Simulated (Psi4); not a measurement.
# Geometry relaxation of HO$_{2}$ (part 1 of 3)

System: HO$_{2}$ (hydroperoxy), multiplicity 2.
Method: HF/STO-3G, UHF (Psi4 1.11).

The geometry comes from this level: GFN2-xTB.

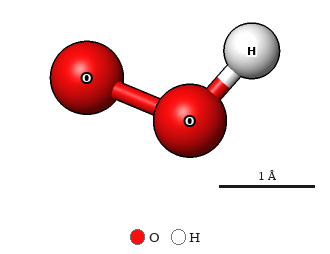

*The structure as given in the input (ball-and-stick view, seen at a tilt).*

Bond lengths as drawn: H–O 0.98 Å and O–O 1.30 Å.

## Input (input.dat)
```
memory 1600 mb

molecule geom {
  0 2
  O     -0.366460     0.947510    -0.094170
  O     -0.239810    -0.346560    -0.168450
  H      0.606270    -0.600950     0.262620
  symmetry c1
}

set basis STO-3G
set reference uhf
set geom_maxiter 60

optimize("scf")
print_variables()
```

Run on 1 thread of Intel Xeon (Sapphire Rapids), 64 GiB of memory available, shared host.

Command:
```bash
psi4 input.dat output.dat -n 1
```

## Log
```
Psi4 1.11 release

gradient() will perform analytic gradient computation.

   => Loading Basis Set <=

    Name: STO-3G
    Role: ORBITAL
    Keyword: BASIS

         ---------------------------------------------------------
                                   SCF
                              UHF Reference
                        1 Threads,   1525 MiB Core
         ---------------------------------------------------------

  ==> Geometry <==

    Molecular point group: c1
    Full point group: Cs

    Geometry (in Angstrom), charge = 0, multiplicity = 2:

       Center              X                  Y                   Z               Mass
    ------------   -----------------  -----------------  -----------------  -----------------
         O           -0.068091768566     0.677741348084    -0.000000000000    15.994914619570
         O            0.007789993760    -0.622418974318     0.000000000000    15.994914619570
         H            0.957032925930    -0.878006217987     0.000000000000     1.007825032230

  Running in c1 symmetry.

  Rotational constants: A =     21.23487  B =      1.16061  C =      1.10046 [cm^-1]
  Rotational constants: A = 636605.38909  B =  34794.25020  C =  32991.09188 [MHz]
  Nuclear repulsion =   32.582963967760712

  Charge       = 0
  Multiplicity = 2
  Electrons    = 17
  Nalpha       = 9
  Nbeta        = 8

  ==> Algorithm <==

  SCF Algorithm Type is DF.
  DIIS enabled.
  MOM disabled.
  Fractional occupation disabled.
  Guess Type is SAD.
  Energy threshold   = 1.00e-08
  Density threshold  = 1.00e-08
  Integral threshold = 1.00e-12

  ==> Primary Basis <==

  Basis Set: STO-3G
    Blend: STO-3G
    Number of shells: 7
    Number of basis functions: 11
    Number of Cartesian functions: 11
    Spherical Harmonics?: true
    Max angular momentum: 1

   => Loading Basis Set <=

    Name: (STO-3G AUX)
    Role: JKFIT
    Keyword: DF_BASIS_SCF

  ==> Integral Setup <==

  DFHelper Memory: AOs need 0.000 GiB; user supplied 1.118 GiB.
  SCF_SUBTYPE=INCORE selected. In-core MEM_DF algorithm will be used.
  Using in-core AOs.

  ==> MemDFJK: Density-Fitted J/K Matrices <==

    J tasked:                   Yes
    K tasked:                   Yes
    wK tasked:                   No
    Memory [MiB]:              1144
    Algorithm:                 Core
    Schwarz Cutoff:           1E-12
    Mask sparsity (%):       0.0000
    Fitting Condition:        1E-10

   => Auxiliary Basis Set <=

  Basis Set: (STO-3G AUX)
    Blend: DEF2-UNIVERSAL-JKFIT
    Number of shells: 56
    Number of basis functions: 172
    Number of Cartesian functions: 206
    Spherical Harmonics?: true
    Max angular momentum: 4

  Minimum eigenvalue in the overlap matrix is 3.6785320505E-01.
  Reciprocal condition number of the overlap matrix is 2.0474208627E-01.
    Using symmetric orthogonalization.

  ==> Pre-Iterations <==

  SCF Guess: Superposition of Atomic Densities via on-the-fly atomic UHF (no occupation information).

   -------------------------
    Irrep   Nso     Nmo
   -------------------------
     A         11      11
   -------------------------
    Total      11      11
   -------------------------

  ==> Iterations <==

                           Total Energy        Delta E     RMS |[F,P]|

   @DF-UHF iter SAD:  -146.88354091002140   -1.46884e+02   0.00000e+00
   @DF-UHF iter   1:  -148.09825654522365   -1.21472e+00   2.60333e-02 ADIIS/DIIS
   @DF-UHF iter   2:  -148.16931875156243   -7.10622e-02   1.16488e-02 ADIIS/DIIS
   @DF-UHF iter   3:  -148.18190255445981   -1.25838e-02   4.61664e-03 ADIIS/DIIS
   @DF-UHF iter   4:  -148.18848822745701   -6.58567e-03   2.93580e-03 ADIIS/DIIS
   @DF-UHF iter   5:  -148.19220069323950   -3.71247e-03   4.82735e-04 ADIIS/DIIS
   @DF-UHF iter   6:  -148.19223860758680   -3.79143e-05   2.86167e-04 ADIIS/DIIS
   @DF-UHF iter   7:  -148.19226564090101   -2.70333e-05   1.36030e-04 ADIIS/DIIS
   @DF-UHF iter   8:  -148.19226982638187   -4.18548e-06   8.81716e-05 DIIS
   @DF-UHF iter   9:  -148.19227144615584   -1.61977e-06   3.21734e-05 DIIS
   @DF-UHF iter  10:  -148.19227167449972   -2.28344e-07   5.50894e-06 DIIS
   @DF-UHF iter  11:  -148.19227168110365   -6.60393e-09   8.11251e-07 DIIS
   @DF-UHF iter  12:  -148.19227168125300   -1.49356e-10   4.43092e-07 DIIS
   @DF-UHF iter  13:  -148.19227168130084   -4.78337e-11   1.15967e-07 DIIS
   @DF-UHF iter  14:  -148.19227168130269   -1.84741e-12   5.24861e-08 DIIS
   @DF-UHF iter  15:  -148.19227168130323   -5.40012e-13   6.34214e-09 DIIS
  Energy and wave function converged.

  ==> Post-Iterations <==

   @Spin Contamination Metric:   3.209382653E-03
   @S^2 Expected:                7.500000000E-01
   @S^2 Observed:                7.532093827E-01
   @S   Expected:                5.000000000E-01
   @S   Observed:                5.000000000E-01

    Orbital Energies [Eh]
    ---------------------

    Alpha Occupied:

       1A    -20.362871     2A    -20.359836     3A     -1.498249
       4A     -1.101193     5A     -0.655931     6A     -0.638338
       7A     -0.544690     8A     -0.386461     9A     -0.386449

    Alpha Virtual:

      10A      0.543807    11A      0.645318

    Beta Occupied:

       1A    -20.360326     2A    -20.333314     3A     -1.436364
       4A     -1.004018     5A     -0.633977     6A     -0.519377
       7A     -0.463215     8A     -0.352028

    Beta Virtual:

       9A      0.334069    10A      0.562031    11A      0.671728

    Final Occupation by Irrep:
              A
    DOCC [     8 ]
    SOCC [     1 ]
    NA   [     9 ]
    NB   [     8 ]

  @DF-UHF Final Energy:  -148.19227168130323

   => Energetics <=

    Nuclear Repulsion Energy =             32.5829639677607119
    One-Electron Energy =                -270.5138341011102057
    Two-Electron Energy =                  89.7385984520462614
    Total Energy =                       -148.1922716813032253

  UHF NO Occupations:
  HONO-2 :    7  A 1.9999570
  HONO-1 :    8  A 1.9984371
  HONO-0 :    9  A 1.0000000
  LUNO+0 :   10  A 0.0015629
  LUNO+1 :   11  A 0.0000430

Computation Completed

Properties will be evaluated at   0.000000,   0.000000,   0.000000 [a0]

Properties computed using the SCF density matrix

 Multipole Moments:

 ------------------------------------------------------------------------------------
     Multipole            Electronic (a.u.)      Nuclear  (a.u.)        Total (a.u.)
 ------------------------------------------------------------------------------------

 L = 1.  Multiply by 2.5417464519 to convert [e a0] to [Debye]
 Dipole X            :         -0.3085594            0.8968994            0.5883400
 Dipole Y            :          0.6399255           -0.8228382           -0.1829127
 Dipole Z            :          0.0000000            0.0000000            0.0000000
 Magnitude           :                                                    0.6161177

 ------------------------------------------------------------------------------------

	total time  =          1 seconds =       0.02 minutes

         ------------------------------------------------------------
                                   SCF GRAD
         ------------------------------------------------------------

  ==> Geometry <==

    Molecular point group: c1
    Full point group: Cs

    Geometry (in Angstrom), charge = 0, multiplicity = 2:

       Center              X                  Y                   Z               Mass
    ------------   -----------------  -----------------  -----------------  -----------------
         O           -0.068091768566     0.677741348084    -0.000000000000    15.994914619570
         O            0.007789993760    -0.622418974318     0.000000000000    15.994914619570
         H            0.957032925930    -0.878006217987     0.000000000000     1.007825032230

  Nuclear repulsion =   32.582963967760712

  ==> Basis Set <==

  Basis Set: STO-3G
    Blend: STO-3G
    Number of shells: 7
    Number of basis functions: 11
    Number of Cartesian functions: 11
    Spherical Harmonics?: true
    Max angular momentum: 1

  ==> DFJKGrad: Density-Fitted SCF Gradients <==

    Gradient:                    1
    J tasked:                  Yes
    K tasked:                  Yes
    wK tasked:                  No
    Integrals threads:           1
    Memory [MiB]:             1144
    Schwarz Cutoff:          1E-12
    Fitting Condition:       1E-10

   => Auxiliary Basis Set <=

  Basis Set: (STO-3G AUX)
    Blend: DEF2-UNIVERSAL-JKFIT
    Number of shells: 56
    Number of basis functions: 172
    Number of Cartesian functions: 206
    Spherical Harmonics?: true
    Max angular momentum: 4

  -Total Gradient:
     Atom            X                  Y                   Z
    ------   -----------------  -----------------  -----------------
       1       -0.002713145620    -0.070274457779     0.000000000000
       2        0.029556552743     0.072380604677    -0.000000000000
       3       -0.026843407123    -0.002106146898     0.000000000000

	total time  =          0 seconds =       0.00 minutes

    			-----------------------------------------

    			 OPTKING 3.0: for geometry optimizations

    			        with contributions from

    			-----------------------------------------

	                            ===> Fragment 1 <==

	 Z (Atomic Numbers)          Masses                          Geom
	       8.000000            15.994915         -0.12867479  1.28074553 -0.00000000
	       8.000000            15.994915          0.01472095 -1.17620140  0.00000000
	       1.000000             1.007825          1.80853012 -1.65919129  0.00000000

	 - Coordinate -           - BOHR/RAD -       - ANG/DEG -
	 R(1,2)           =         2.461128           1.302373
	 R(2,3)           =         1.857695           0.983050
	 B(1,2,3)         =         1.892110         108.409904

	        --- Internal Coordinate Step in ANG or DEG, aJ/ANG or AJ/DEG ---
	-------------------------------------------------------------------------------
	           Coordinate      Previous         Force          Change          New
	           ----------      --------        ------          ------        ------
	               R(1,2)       1.30237        0.57669        0.05483       1.35721
	               R(2,3)       0.98305        0.20904        0.02591       1.00896
	             B(1,2,3)     108.40990       -0.00127       -5.63825     102.77165
	-------------------------------------------------------------------------------

	                                 ==> Convergence Check <==

	Measures of convergence in internal coordinates in au.

	Criteria marked as inactive (o), active & met (*), and active & unmet ( ).

	----------------------------------------------------------------------------------------------~
	   Step    Total Energy     Delta E     Max Force     RMS Force      Max Disp      RMS Disp   ~
	----------------------------------------------------------------------------------------------~
	  Convergence Criteria     1.00e-06 *    3.00e-04 *             o    1.20e-03 *             o~
	----------------------------------------------------------------------------------------------~
	     1    -148.19227168   -1.48e+02      7.00e-02      4.41e-02 o    1.04e-01      8.72e-02 o  ~
	----------------------------------------------------------------------------------------------

Next Geometry in Ang
	Fragment 1 (Ang)

	    O  -0.0529382677   0.6966102794  -0.0000000000
	    O  -0.0197462789  -0.6601890043  -0.0000000000
	    H   0.9694156978  -0.8591051194   0.0000000000

    Structure for next step:
    Molecular point group: c1
    Full point group: Cs

    Geometry (in Angstrom), charge = 0, multiplicity = 2:

    O           -0.047314179740     0.705194903521    -0.000000000000
    O           -0.014122190940    -0.651604380161    -0.000000000000
    H            0.975039785819    -0.850520495267     0.000000000000

gradient() will perform analytic gradient computation.

  ==> Geometry <==

    Molecular point group: c1
    Full point group: Cs

    Geometry (in Angstrom), charge = 0, multiplicity = 2:

       Center              X                  Y                   Z               Mass
    ------------   -----------------  -----------------  -----------------  -----------------
         O           -0.047314179740     0.705194903521    -0.000000000000    15.994914619570
         O           -0.014122190940    -0.651604380161    -0.000000000000    15.994914619570
         H            0.975039785819    -0.850520495267     0.000000000000     1.007825032230

  Running in c1 symmetry.

  Rotational constants: A =     18.84225  B =      1.08221  C =      1.02343 [cm^-1]
  Rotational constants: A = 564876.58810  B =  32443.85265  C =  30681.64345 [MHz]
  Nuclear repulsion =   31.423648125369912

  Charge       = 0
  Multiplicity = 2
  Electrons    = 17
  Nalpha       = 9
  Nbeta        = 8

  ==> Algorithm <==

  SCF Algorithm Type is DF.
  DIIS enabled.
  MOM disabled.
  Fractional occupation disabled.
  Guess Type is READ.
  Energy threshold   = 1.00e-08
  Density threshold  = 1.00e-08
  Integral threshold = 1.00e-12

   => Loading Basis Set <=

    Name: STO-3G
    Role: ORBITAL
    Keyword: BASIS

  Reading orbitals from file scr/output.geom.109171.180.npy, no projection.

   => Auxiliary Basis Set <=

  Basis Set: (STO-3G AUX)
    Blend: DEF2-UNIVERSAL-JKFIT
    Number of shells: 56
    Number of basis functions: 172
    Number of Cartesian functions: 206
    Spherical Harmonics?: true
    Max angular momentum: 4

  Minimum eigenvalue in the overlap matrix is 3.8904648711E-01.
  Reciprocal condition number of the overlap matrix is 2.2019758757E-01.
    Using symmetric orthogonalization.

  ==> Pre-Iterations <==

  SCF Guess: Orbitals guess was supplied from a previous computation.

   -------------------------------------------------------
    Irrep   Nso     Nmo     Nalpha   Nbeta   Ndocc  Nsocc
   -------------------------------------------------------
     A         11      11       9       8       8       1
   -------------------------------------------------------
    Total      11      11       9       8       8       1
   -------------------------------------------------------

  ==> Iterations <==

                           Total Energy        Delta E     RMS |[F,P]|

   @DF-UHF iter   0:  -148.14833245012235   -1.48148e+02   1.57172e-02
   @DF-UHF iter   1:  -148.19600389408217   -4.76714e-02   1.63548e-03 ADIIS/DIIS
   @DF-UHF iter   2:  -148.19646942906124   -4.65535e-04   8.33513e-04 ADIIS/DIIS
   @DF-UHF iter   3:  -148.19665398956028   -1.84560e-04   3.20663e-04 ADIIS/DIIS
   @DF-UHF iter   4:  -148.19667987143390   -2.58819e-05   1.78267e-04 ADIIS/DIIS
   @DF-UHF iter   5:  -148.19669102979324   -1.11584e-05   1.01559e-04 ADIIS/DIIS
   @DF-UHF iter   6:  -148.19669583572323   -4.80593e-06   4.69498e-05 DIIS
   @DF-UHF iter   7:  -148.19669692947934   -1.09376e-06   1.06177e-05 DIIS
   @DF-UHF iter   8:  -148.19669696912868   -3.96493e-08   2.07128e-06 DIIS
   @DF-UHF iter   9:  -148.19669697034152   -1.21284e-09   4.97518e-07 DIIS
   @DF-UHF iter  10:  -148.19669697040928   -6.77574e-11   6.16437e-08 DIIS
   @DF-UHF iter  11:  -148.19669697041030   -1.02318e-12   2.55233e-08 DIIS
   @DF-UHF iter  12:  -148.19669697041058   -2.84217e-13   8.65139e-09 DIIS
  Energy and wave function converged.

  ==> Post-Iterations <==

   @Spin Contamination Metric:   6.883536751E-03
   @S^2 Expected:                7.500000000E-01
   @S^2 Observed:                7.568835368E-01
   @S   Expected:                5.000000000E-01
   @S   Observed:                5.000000000E-01
```

The Psi4 run behind this (3 atoms in its input) took 3.3 s of wall time on one thread of Intel Xeon Platinum 8488C (Sapphire Rapids). The machine was shared with other jobs.
